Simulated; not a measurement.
**CH3BFGa (SMILES FB[CH2][Ga]): density, localisation and related maps**

```
atom    x (Å)    y (Å)   z (Å)
   C   0.8755  -0.9178  1.3870
   B  -0.5226  -0.3646  1.6103
   F  -1.2095   0.1728  0.5914
  Ga   0.8302  -2.8750  0.6871
   H  -1.1256  -0.4516  2.6625
   H   1.4907  -1.0084  2.2985
   H   1.4420  -0.4400  0.5661
```

Geometry: PBE0-D3(BJ)/def2-SVP.

All numbers below come from isolated molecule in a Gaussian basis; Kohn-Sham density functional theory, functional PBE0.

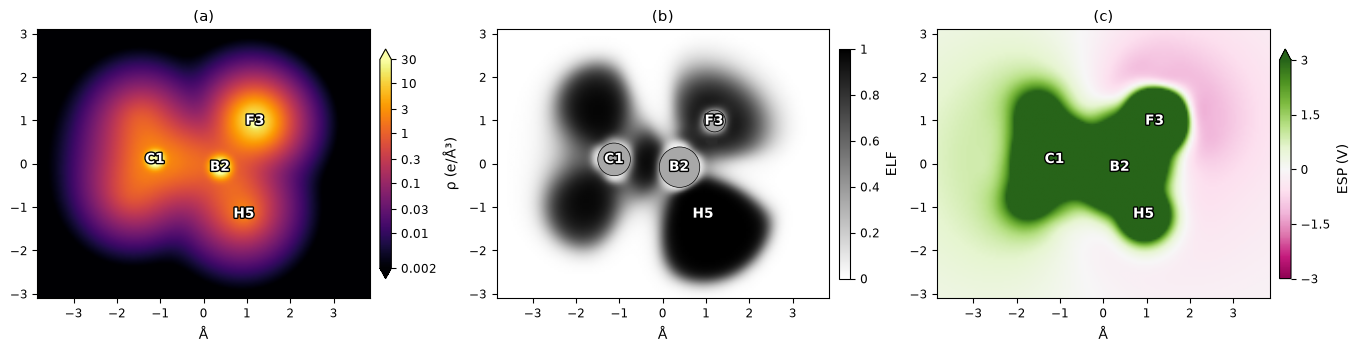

Figure 1. (a) total electron density; (b) electron localisation function; (c) electrostatic potential on the plane of atoms C1, B2 and H5. Grey discs cover the atomic cores in the ELF map.

> Read the bonding off the picture.

- The section cuts through C, B, F and H sites.
- B–F (1.34 Å): ρ at the midpoint is about 2.1 e/Å³; the ELF peaks at about 0.85 between the atoms: a polar covalent bond.
- C–B (1.52 Å): ρ is about 1.5 e/Å³ halfway; the ELF peaks at about 0.95 between the atoms; localised, covalent bonding.
- B–H (1.22 Å): ρ is about 1.2 e/Å³ halfway; the ELF climbs to about 1 towards the hydrogen, as it does in any bond to H; an ordinary covalent bond to hydrogen.
- The ELF also peaks beside F3, away from the bonds: lone-pair regions.
- In this plane, outside the dense part of the molecule, the potential is most negative (−1.2 V) near F3.

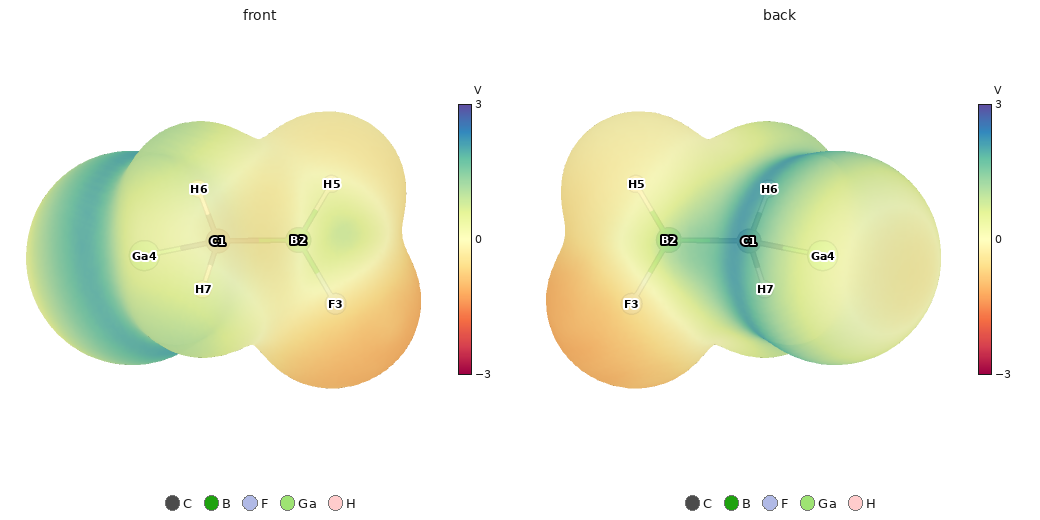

Figure 2. The electrostatic potential painted on the density surface at 0.002 e/bohr³, seen from the front and from behind; the colour scale runs from red (negative) to blue (positive).

> Describe the electrostatic potential map.

The most negative region (about −1.1 V) lies over F3, the most positive (about +2.1 V) over Ga4.

> How polar is the molecule by this calculation?

Its dipole moment is 2.27 D.

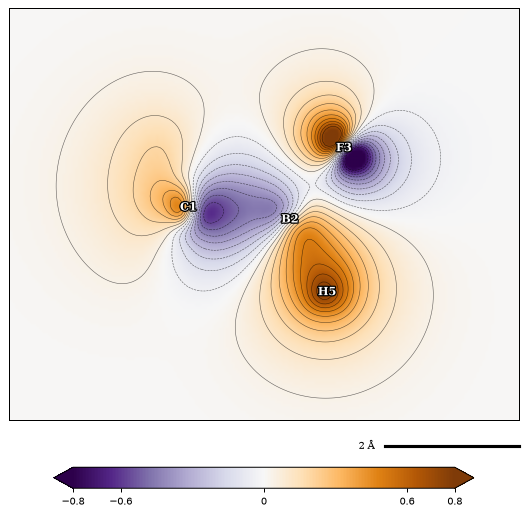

Figure 3. The HOMO−1 on the plane of atoms C1, B2 and H5 (values in Å⁻³ᐟ²; the overall sign is arbitrary).

> Where does this orbital lie, and at what energy?

By Hirshfeld shares it lies mainly on H5 (about 25 %), B2 (about 25 %), F3 (about 20 %) and C1 (about 20 %). Its energy is −8.78 eV.

Time and hardware: the run behind this (7 atoms in its input) took 5.7 s of wall time on 2 threads of Arm Neoverse V1. The command was `dft run input.yaml --threads 2 --pin off --max-ram 4350MiB --events-out events.jsonl --progress --plain --runs-dir runs`. The host was shared, and the program was a development build.
